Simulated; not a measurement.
# GaSb (model cell, started as rocksalt type): from the cell to its phonons

Aim: the phonons of GaSb (model cell, started as rocksalt type) at a cell relaxed beforehand at this level. After the zone centre comes a 4×4×4 q mesh on a 12×12×12 k mesh.

Method: DFT LDA, scalar-relativistic, plane waves, PAW; PAW set soft_1.

The structure was built from a prototype and need not be the compound's stable phase.

**1. Starting point**

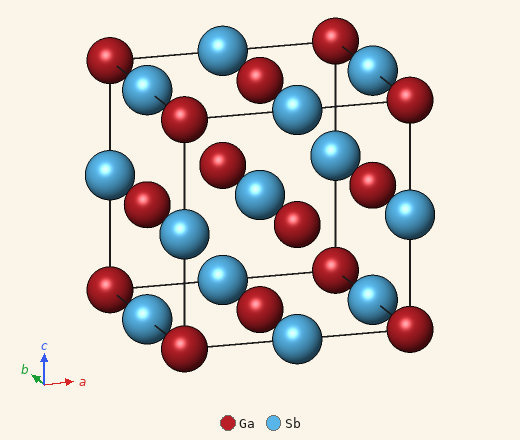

The cell as given, slightly off an axis (gallium red, antimony blue). This picture shows the conventional cell, with its axes. Some periodic images of atoms are drawn too.

**2. Modes at Γ**

The cell comes from relaxations at this level that are not shown. The zone centre comes first: it holds the modes that light can see, as far as symmetry allows. No field response is asked, since the mesh shows no gap.

Input file input.yaml:

```yaml
crystal:
  lattice:
    - [0.0, 2.8229382113, 2.8229382113]
    - [2.8229382113, 0.0, 2.8229382113]
    - [2.8229382113, 2.8229382113, 0.0]
  atoms:
    - { symbol: Ga, position: [0.0, 0.0, 0.0] }
    - { symbol: Sb, position: [0.5, 0.5, 0.5] }
kpoints:
  mp_grid: { grid: [12, 12, 12] }
hamiltonian:
  xc: lda
  pseudopotentials: { kind: paw, paw: { folder: soft_1 }, xc_functional: pbe }
scf:
  occupations: { method: methfessel_paxton, width: 0.2 }
output:
  eigenvalues: true
phonons:
  method: dfpt
```

Command:

```console
$ dft run input.yaml --threads 4 --pin off --max-ram 10240MiB --backend cpu --events-out ev --progress --plain --runs-dir out
```

Numbers of over 12 decimals in the logs are rounded to 6 here.

Log:

```text
Engine: dft, x86_64-unknown-linux-gnu
Pseudopotentials: kind: paw
Pseudopotential: Ga, paw, valence charge 13, recommended cutoff 420 eV (normal), soft_1/Ga.paw
Pseudopotential: Sb, paw, valence charge 15, recommended cutoff 420 eV (normal), soft_1/Sb.paw
Functional definition: SPW92
  exchange = slater_x
  correlation = pw_c
Crystal: 2 atoms, lattice volume = 44.992 Å³
Basis set: ecut = 420 eV, 893 PW (Γ), exchange–correlation on 54×54×54 points (8 copies of the dense FFT grid, shifted against one another)
Bands: 18, of which v1, the nominal top of the filled ones, is band 14 counted from 1 (13 counted from 0)
Symmetry: 48 space group operations
k-points: 163 of 1728 (irreducible under 8 space group operations, time reversal used)
Non-local potential: Ga, projectors of the file, l = 0: 2, l = 1: 2, l = 2: 3, l = 3: 1
Non-local potential: Sb, projectors of the file, l = 0: 2, l = 1: 2, l = 2: 2, l = 3: 1
PAW form: soft (Blöchl's): semilocal exchange-correlation on the pseudo side does not see the compensation charge
PAW frozen core: Ga, regenerated for the run's functional, and the local potential with it (the file was generated under x = pbe(κ = 0.804, μ = 0.219515), c = pbe(β = 0.066725))
PAW frozen core: Sb, regenerated for the run's functional, and the local potential with it (the file was generated under x = pbe(κ = 0.804, μ = 0.219515), c = pbe(β = 0.066725))
PAW one-centre angular grid: Ga, 590 points (default); XC on 64 Gauss nodes
PAW one-centre angular grid: Sb, 590 points (default); XC on 64 Gauss nodes
Initial density: superposition of atomic densities (chi_scale 0.1, normalization cell, long waves kept (reshape's long-wave potential 0.00 eV rms))
Initial wavefunctions: pseudopotential atomic-orbital guess
Functional: x = slater, c = lda
SCF iter   1: F=—  HF=-10042.864884 eV  |F-HF|=—  |Δ(HF+E_count)|=         —  Δρ=2.36e-2  dr2=1.89e-1  ethr=3.10e-3  ⟨swp⟩=5.3  Hψ=14229  notcnv=0
preconditioner: auto → Kerker (q_TF=auto, 2.521 Å⁻¹)  [metal: Δε(μ)=0.027 eV  Ē_g=21.228 eV  σ=0.200 eV  W_gap=0.12  n_scr=14 (ndim 8)  ℏωp=29.3 eV  f_vac=0.000  D(μ)=1.36/eV (n_scr^D=14)]
SCF iter   2: F=—  HF=-10042.825921 eV  |F-HF|=—  |Δ(HF+E_count)|=   3.90e-2  S|Δr|=    0.00e0  Δρ=1.43e-2  dr2=6.58e-2  ethr=6.77e-4  ⟨swp⟩=2.3  Hψ=5893  notcnv=0
SCF iter   3: F=—  HF=-10042.810338 eV  |F-HF|=—  |Δ(HF+E_count)|=   1.56e-2  S|Δr|=    0.00e0  Δρ=2.32e-3  dr2=2.81e-3  ethr=2.35e-4  ⟨swp⟩=2.3  Hψ=3935  notcnv=0
SCF iter   4: F=—  HF=-10042.810218 eV  |F-HF|=—  |Δ(HF+E_count)|=   1.20e-4  S|Δr|=    0.00e0  Δρ=7.29e-4  dr2=2.83e-4  ethr=1.00e-5  ⟨swp⟩=2.1  Hψ=4837  notcnv=0
SCF iter   5: F=—  HF=-10042.810368 eV  |F-HF|=—  |Δ(HF+E_count)|=   1.50e-4  S|Δr|=    0.00e0  Δρ=6.42e-4  dr2=1.16e-4  ethr=1.01e-6  ⟨swp⟩=2.0  Hψ=4420  notcnv=0
SCF iter   6: F=—  HF=-10042.810232 eV  |F-HF|=—  |Δ(HF+E_count)|=   1.35e-4  S|Δr|=    0.00e0  Δρ=1.56e-4  dr2=8.30e-6  ethr=4.13e-7  ⟨swp⟩=2.0  Hψ=4234  notcnv=0
SCF iter   7: F=—  HF=-10042.810238 eV  |F-HF|=—  |Δ(HF+E_count)|=   6.05e-6  S|Δr|=    0.00e0  Δρ=5.11e-5  dr2=1.79e-6  ethr=2.96e-8  ⟨swp⟩=2.0  Hψ=5038  notcnv=0
SCF iter   8: F=—  HF=-10042.810240 eV  |F-HF|=—  |Δ(HF+E_count)|=   1.69e-6  S|Δr|=    0.00e0  Δρ=7.99e-6  dr2=3.26e-8  ethr=6.39e-9  ⟨swp⟩=2.0  Hψ=5227  notcnv=0
SCF iter   9: F=—  HF=-10042.810240 eV  |F-HF|=—  |Δ(HF+E_count)|=   3.27e-9  S|Δr|=    0.00e0  Δρ=1.63e-6  dr2=1.80e-9  ethr=1.16e-10  ⟨swp⟩=2.0  Hψ=5241  notcnv=0
SCF iter  10: F=—  HF=-10042.810240 eV  |F-HF|=—  |Δ(HF+E_count)|=  4.73e-10  S|Δr|=    0.00e0  Δρ=3.14e-7  dr2=3.15e-11  ethr=6.43e-12  ⟨swp⟩=2.0  Hψ=4422  notcnv=0
SCF iter  11: F=-10042.810240 eV  HF=-10042.810240 eV  |F-HF|=3.64e-12  |Δ(HF+E_count)|=  7.28e-12  S|Δr|=    0.00e0  Δρ=3.75e-8  dr2=4.26e-13  ethr=1.00e-12  ⟨swp⟩=6.0  Hψ=13423  notcnv=0
SCF 1 converged in 11 iterations: F = -10042.810240 eV  dr2 = 4.26e-13
  greatest PAW one-centre occupation: 0.996 electrons in one spin orbital (limit 2), on the Sb atom at site 1 (counted from 0), in its partial waves of l = 2
DFPT response loops at Γ: preconditioner auto → Kerker (q_TF=auto, 2.521 Å⁻¹) (partly filled bands, converged f_vac=0.000); β = 1.00, the filter's whole step (`scf.mixing.beta` (0.50) is not read by the response loops under this deck's `scf.mixing.preconditioner`; to damp them name `kerker` or `kerker_dos`, under which they read `scf.mixing.beta`, and type it under 1.00, their step now; both keys bind the ground state too); Broyden in place of MSR1
SCF converged after 11 iterations
Stability not checked: this state was not tested for a lower state beside it, because cold or Methfessel-Paxton smearing, or corrected tetrahedra, fill the levels in a way that the test cannot read (fill_not_monotonic; see scf.lower_state_search)
Free energy (F): -10042.810240 eV
Harris-Foulkes:  -10042.810240 eV  (|F-HF|=3.64e-12)
Internal energy: -10042.809418 eV  (E = F + TS)
E sigma→0 (E₀):  -10042.810035 eV
Entropy (-TS):   -0.000822 eV (-0.411 meV/atom)
Fermi energy:    10.667603 eV
--- Per-component energies (eV) ---
  E_band       = -179.044199
  E_kinetic    = 277.513500
  E_local      = -2769.835869  (includes V_loc(G=0)·N_el)
  E_nonlocal   = 300.012279
  E_hartree    = 1462.579686
  E_xc         = -162.899968
  E_vxc        = -149.241176  (∫ρ·V_xc dr)
  E_paw        = -6306.865360  (= ΣΔE_a)
  E_vpaw       = -762.652219  (= ΣTr[D̂ρ^β])
  E_aug_tail   = -0.000060  (compensation charges beyond the density's cutoff)
  E_ewald      = -2845.600917
  E_core_change = 2.287292  (= ΣΔE_core)
  E_smearing   = -0.000822  (= −TS)
  E_closure    = -0.000000  (closes the sum)
  Σ components = -10042.810240   (vs F -10042.810240, Δ=0.00e0)
--- Band table (eV; the first three rows and the last of 163) ---
  k-point 0: bands = [... 10 lower, -1.7380, 10.7897, 10.7897, 10.7897, 10.8681, 17.0486, 17.0486, 17.0486]
  k-point 1: bands = [... 10 lower, -1.6446, 9.3150, 10.7856, 10.7856, 12.0806, 16.5070, 16.5070, 16.6517]
  k-point 2: bands = [... 10 lower, -1.3657, 7.7154, 10.7885, 10.7885, 12.8535, 15.5076, 15.5076, 15.9656]
  k-point 162: bands = [... 10 lower, 1.9221, 4.5904, 6.2963, 6.2963, 12.9697, 14.0757, 17.5482, 17.5482]
--- Phonons (Γ-DFPT): 2 representative perturbations + reference, on 163 of 1728 k-points (Σ response iterations 6) ---
  k mesh reduced under 8 symmetry operations, with k and −k counted as one. Each operation leaves every solved perturbation unchanged. A smaller set is not used because it would not reduce the number of displacements times k-points to solve
  ASR residual: 4.778e-5 → 0.000e0 eV/Å²; symmetrization residual: 2.159e-5 eV/Å²
  ASR residual per site (eV/Å²): 4.78e-5 2.61e-5
  Γ frequencies (cm⁻¹): 0.00 0.00 0.00 121.49 121.49 121.49
  non-analytic LO–TO correction: not included (Born effective charges unavailable; polar crystals: no LO–TO splitting at Γ)
```

Run time: 7.5 s. Hardware: 4 threads of Intel Xeon Platinum 8375C at 2.90GHz (Ice Lake), shared host; peak memory 0.92 GiB.

In the SCF lines HF is the Harris–Foulkes energy and dr2 the Hartree energy of the density residual, in eV; the loop may stop once dr2 is under the threshold and the program's other checks hold. Hψ counts applications of the Hamiltonian.

Numbers from this step:

```yaml
volume_per_atom: 22.50 Å³
gap_on_the_k_mesh: 0 eV
sum_rule_residual_before_enforcement: 4.78e-5 eV/Å²
point_group: m-3m
highest_optical_mode_at_the_zone_centre_no_lo_to_term: 121.5 cm⁻¹
lowest_optical_zone_centre_mode: 121.5 cm⁻¹
```

Patterns of degenerate modes are one choice out of their space. Modes at Γ, with each element's share of the kinetic energy:

```csv
mode,frequency (cm⁻¹),symmetry,Ga %,Sb %
1,0.0,acoustic,36,64
2,0.0,acoustic,36,64
3,0.0,acoustic,36,64
4,121.5,T1u,64,36
5,121.5,T1u,64,36
6,121.5,T1u,64,36
```

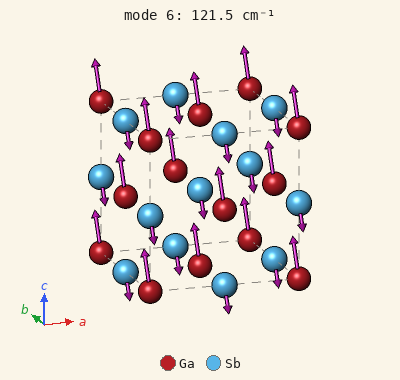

Displacement patterns of mode 6 at Γ; arrows are exaggerated. Some periodic images of atoms are drawn too.

Before it was imposed, the acoustic sum rule was missed by 4.8e-5 eV/Å². Small misses are needed for a sound result but don't prove that mesh and cutoff are converged. The lowest optical mode is real, 121 cm⁻¹.

**3. The dispersion**

Stability and thermal properties need the whole zone. Linear response on a 4×4×4 q mesh gives force constants as far as a supercell of that size would.

input.yaml: that of step 2 with these lines changed.

```diff
@@ -19 +19,8 @@
   method: dfpt
+  qmesh: [4, 4, 4]
+  temperatures: { t_max: 1000, t_step: 50 }
+  qpath:
+    path:
+      - [[0.0, 0.0, 0.0], [0.5, 0.0, 0.5], [0.625, 0.25, 0.625]]
+      - [[0.375, 0.375, 0.75], [0.0, 0.0, 0.0], [0.5, 0.5, 0.5], [0.5, 0.25, 0.75], [0.5, 0.0, 0.5]]
+    npoints: 10
```

Log:

```text
[...]
Crystal: 2 atoms, lattice volume = 44.992 Å³
Basis set: ecut = 420 eV, 893 PW (Γ), exchange–correlation on 54×54×54 points (8 copies of the dense FFT grid, shifted against one another)
Bands: 18, of which v1, the nominal top of the filled ones, is band 14 counted from 1 (13 counted from 0)
Symmetry: 48 space group operations
k-points: 72 of 1728
[...]
SCF iter   1: F=—  HF=-10042.864805 eV  |F-HF|=—  |Δ(HF+E_count)|=         —  Δρ=2.36e-2  dr2=1.89e-1  ethr=3.10e-3  ⟨swp⟩=5.2  Hψ=6318  notcnv=0
[...]
SCF iter  11: F=-10042.810240 eV  HF=-10042.810240 eV  |F-HF|=1.82e-12  |Δ(HF+E_count)|=  9.09e-12  S|Δr|=    0.00e0  Δρ=3.63e-8  dr2=4.04e-13  ethr=1.00e-12  ⟨swp⟩=6.0  Hψ=5867  notcnv=0
SCF 1 converged in 11 iterations: F = -10042.810240 eV  dr2 = 4.04e-13
[...]
iter 1 solved again at ethr=2.14e-7 eV; its pass at ethr=3.10e-3 eV (dr2=5.99e-5 eV) is discarded
SCF iter   1: F=—  HF=-10042.810238 eV  |F-HF|=—  |Δ(HF+E_count)|=         —  Δρ=7.69e-7  dr2=2.47e-10  ethr=2.14e-7  ⟨swp⟩=3.2  Hψ=10008  notcnv=0
eigensolver tolerance schedule: the retry pair's looser diagonalisation over-reported the residual by 242242.63 of it (diagonalisation noise at an unbounded share of the residual, at the tolerance the schedule requests for it); recorded, not acted on — ethr = c·dr2/N_el stays at c = 1.0e-1
[...]
SCF iter   2: F=—  HF=-10042.810240 eV  |F-HF|=—  |Δ(HF+E_count)|=   1.90e-6  S|Δr|=    0.00e0  Δρ=3.82e-7  dr2=3.88e-11  ethr=1.00e-12  ⟨swp⟩=4.1  Hψ=3852  notcnv=0
[...]
SCF iter   4: F=-10042.810240 eV  HF=-10042.810240 eV  |F-HF|=7.28e-12  |Δ(HF+E_count)|=  1.82e-12  S|Δr|=    0.00e0  Δρ=1.59e-7  dr2=9.72e-12  ethr=1.00e-12  ⟨swp⟩=2.0  Hψ=2582  notcnv=0
SCF 2 converged in 4 iterations: F = -10042.810240 eV  dr2 = 9.72e-12
phonons: the bands overlap, so this run is a metal and interpolates without the dipole-dipole term. If the crystal is really an insulator or semiconductor, its LO-TO splitting is missing
NSCF: frozen V_eff on 72 k-points
[...]
DFPT response loops at q = (0, 0, 0) (fractional): preconditioner auto → Kerker (q_TF=auto, 2.521 Å⁻¹) (partly filled bands, converged f_vac=0.000); β = 1.00, the filter's whole step (`scf.mixing.beta` (0.50) is not read by the response loops under this deck's `scf.mixing.preconditioner`; to damp them name `kerker` or `kerker_dos`, under which they read `scf.mixing.beta`, and type it under 1.00, their step now; both keys bind the ground state too); Broyden in place of MSR1
[...]
SCF converged after 11 iterations
[...]
Free energy (F): -10042.810240 eV
[...]
Internal energy: -10042.809418 eV  (E = F + TS)
E sigma→0 (E₀):  -10042.810035 eV
Entropy (-TS):   -0.000822 eV (-0.411 meV/atom)
Fermi energy:    10.667603 eV
[...]
--- Band table (eV; the first three rows and the last of 72) ---
  k-point 0: bands = [... 10 lower, -1.7380, 10.7897, 10.7897, 10.7897, 10.8681, 17.0486, 17.0486, 17.0486]
  k-point 1: bands = [... 10 lower, -1.6446, 9.3150, 10.7856, 10.7856, 12.0806, 16.5070, 16.5070, 16.6517]
  k-point 2: bands = [... 10 lower, -1.3657, 7.7154, 10.7885, 10.7885, 12.8535, 15.5076, 15.5076, 15.9656]
  k-point 71: bands = [... 10 lower, 1.9221, 4.5904, 6.2963, 6.2963, 12.9697, 14.0757, 17.5482, 17.5482]
--- Phonons (Γ-DFPT): 2 representative perturbations + reference (Σ response iterations 6) ---
  ASR residual: 4.796e-5 → 0.000e0 eV/Å²; symmetrization residual: 2.289e-5 eV/Å²
  ASR residual per site (eV/Å²): 4.80e-5 2.87e-5
  Γ frequencies (cm⁻¹): 0.00 0.00 0.00 121.49 121.49 121.49
--- Phonons (arbitrary-q DFPT): 8 irreducible q on the 4×4×4 mesh ---
  q = [0.0000, 0.0000, 0.0000] (star 1, of the zone-centre solve; hermiticity 1.90e-5, symmetrization 6.32e-12): -0.00 0.00 0.00 121.49 121.49 121.49
  q = [0.0000, 0.0000, 0.2500] (star 8, 2 solved perturbations on 936 of 1728 k-point pairs; hermiticity 1.08e-5, symmetrization 6.97e-12): 41.55 41.55 82.37 99.86 99.86 115.60
[...]
q = [0.0000, 0.2500, 0.2500] (star 6, 4 solved perturbations in 1608 linear systems a pass and spin channel, the states on 510 of 1728 k-point pairs; hermiticity 8.41e-6, symmetrization 7.73e-13): 18.05 18.05 82.89 125.14 131.66 131.66
[...]
sum rule: each row above includes the acoustic sum rule's correction from the zone centre's row sums; it moved no ω² by more than (0.43 cm⁻¹)²
  mesh force constants: q→R imaginary residual 7.01e-18; ASR residual 4.796e-5 → 0.000e0 eV/Å²; symmetrization residual 4.885e-15 eV/Å²
  interpolated dispersion: 62 rows × 6 modes
  density of states and harmonic sums: on the 20×20×20 q-mesh, interpolated from the force constants of a 4×4×4 supercell (no non-analytic term)
  largest difference from the sums on the solved wave vectors: F 7.92e-3 eV, S 1.15e-5 and C_V 3.62e-6 eV/K
  zero-point energy: 0.035361 eV/cell   skipped modes (ω ≤ 0): 8, of them read as no rigid motion or as one in doubt: 5 (4.500e-3 modes/cell left out, lowest -10.35 cm⁻¹)   left out of the sums: 8.12e-4 of the cell's modes: C_V's classical limit lies that fraction below 3 k_B per atom; for a crystal, a wire or a layer, F and S can be off by more, and a phonons.interpolated_qmesh denser along its periods is the remedy for the sampling
```

Run time: 3.4 min. Hardware: 4 threads; peak memory 3.7 GiB; 13 min of CPU time.

This step gave:

```yaml
sum_rule_residual_before_enforcement: 4.80e-5 eV/Å²
lowest_frequency_on_the_path: -10.35 cm⁻¹
highest_frequency_on_the_path_or_at_a_solved_wavevector: 152.4 cm⁻¹
lowest_mode_on_the_q_mesh_acoustic_modes_at_gamma_apart: 13.79 cm⁻¹
```

Frequencies (cm⁻¹) solved at each irreducible wavevector; negative means imaginary. Frequencies by wavevector, by row:

```
q in reciprocal lattice units  star  mode 1  mode 2  mode 3  mode 4  mode 5  mode 6
                        0 0 0     1       0       0       0   121.5   121.5   121.5
                     0 0 0.25     8    41.5    41.5    82.4    99.9    99.9   115.6
                     0 0 -0.5     4    77.4    77.4   109.7   113.7   113.7   138.9
                  0 0.25 0.25     6    18.1    18.1    82.9   125.1   131.7   131.7
                  0 0.25 -0.5    24    51.8    76.2    76.7     124   131.2     146
                 0 0.25 -0.25    12    44.9    58.1   101.1   116.8   129.8   130.1
                  0 -0.5 -0.5     3    13.8    13.8      52   141.2   141.2   148.2
              0.25 -0.5 -0.25     6    47.9    47.9    94.7   125.9   139.1   139.1
```

Interpolated from a 4×4×4 q mesh. Phonon branches along the path, in cm⁻¹:

| point | branch 1 | branch 2 | branch 3 | branch 4 | branch 5 | branch 6 |
| --- | --- | --- | --- | --- | --- | --- |
| Γ | 0 | 0 | 0 | 122 | 122 | 122 |
| X | 14 | 14 | 52 | 141 | 141 | 148 |
| U | 50 | 54 | 81 | 124 | 130 | 152 |
| jump to K | 50 | 54 | 81 | 124 | 130 | 152 |
| Γ | 0 | 0 | 0 | 122 | 122 | 122 |
| L | 77 | 77 | 110 | 114 | 114 | 139 |
| W | 48 | 48 | 95 | 126 | 139 | 139 |
| X | 14 | 14 | 52 | 141 | 141 | 148 |

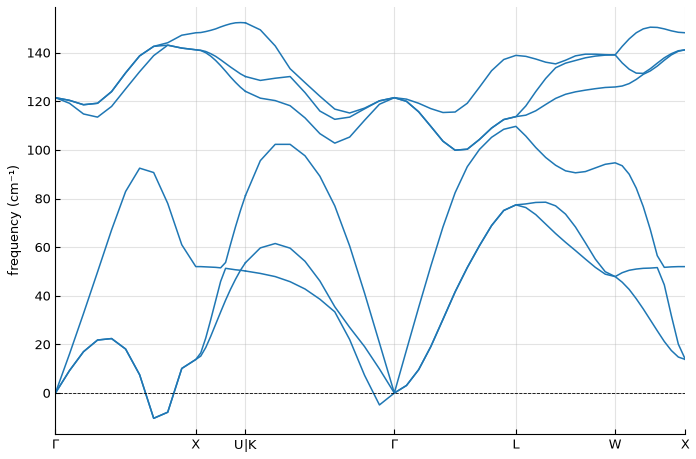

Phonon branches along the path.

(Continued in part 2 of 2.)

[Logs are printed without paths, hosts, clocks, repeated set-up lines and the standing remarks that a program may print on its own settings, such as how far it seeks lower states.]

[Hosts, paths, dates, database ids (printed as entryN), source tags and the programs' standing remarks are cut or masked in the printed files.]
